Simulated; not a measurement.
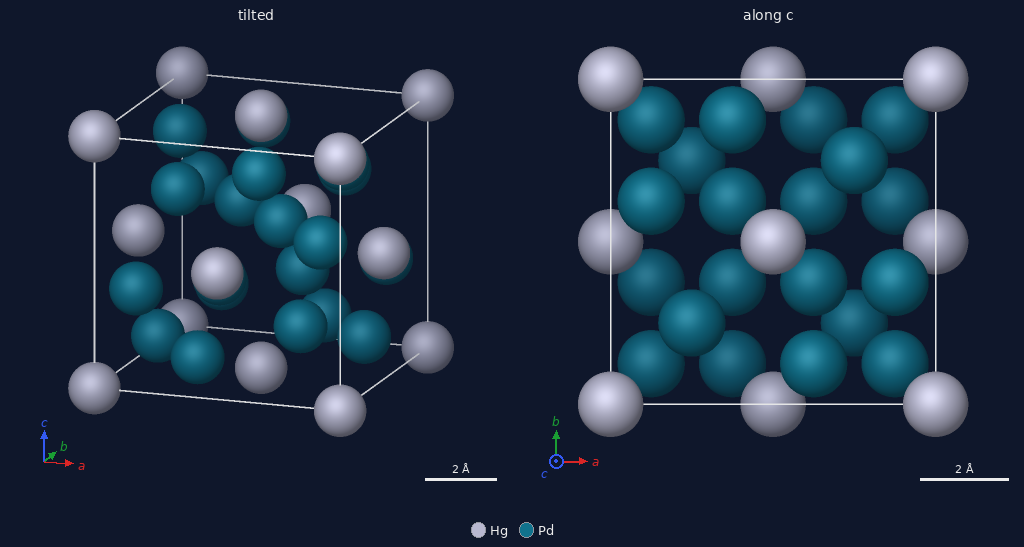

Shown here is a spheres-only view of the crystal, taken slightly off an axis and along the c axis. The conventional unit cell is outlined; an atom on or near a face, edge or corner is repeated at each equivalent position. Cell: a = 7.41 Å, b = 7.41 Å, c = 7.41 Å, α = 90.00°, β = 90.00°, γ = 90.00°.

Origin of the cell: a random cell made by a generator, so it need not be a real form of the compound. Earlier steps of the study, as a rule a relaxation of our own, may have changed the cell and positions, so they can lie some per cent off the listed ones. It went into a calculation with the program.

Question: Characterise what is shown.

Answer: Composition: HgPd5. The structure has F-43m (No. 216) symmetry and a face-centred cubic lattice. Atoms per cell: 24 (4 Hg, 20 Pd). Each Hg has 16 Pd at about 3.1 to 3.2 Å.

Computational set-up: DFT PBE, scalar-relativistic, plane waves, PAW, a basis cut at 420 eV, k-points about 0.15 Å⁻¹ apart, Gaussian smearing of 0.1 eV, no spin polarisation.

Question: Is the electronic structure metallic or gapped?

Answer: A metal: bands cross the Fermi level.

Question: List the Bader charges.

Answer: Hg +0.23 e; Pd -0.06 to +0.02 e.

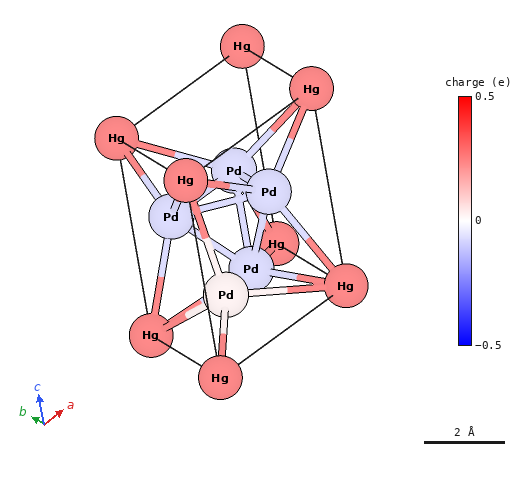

The atoms coloured by those charges. The run's cell of 6 atoms is drawn, so axes and origin can differ from the first picture.

Question: Has the structure come to rest?

Answer: Yes. All forces vanish to within 0.01 eV/Å. The pressure is 0.0 GPa, close to zero.

The PBE single point behind this (6 atoms in its input) took 4 min (wall time) on one thread of Intel Xeon at 2.5 GHz (Skylake/Cascade Lake), with a peak memory of 0.67 GiB. Launch command: `dft run input.yaml --threads 1 --pin off --max-ram 2560MiB --backend cpu --events-out ev --progress --plain --runs-dir out`. The host was shared with other jobs. The program was a development build.
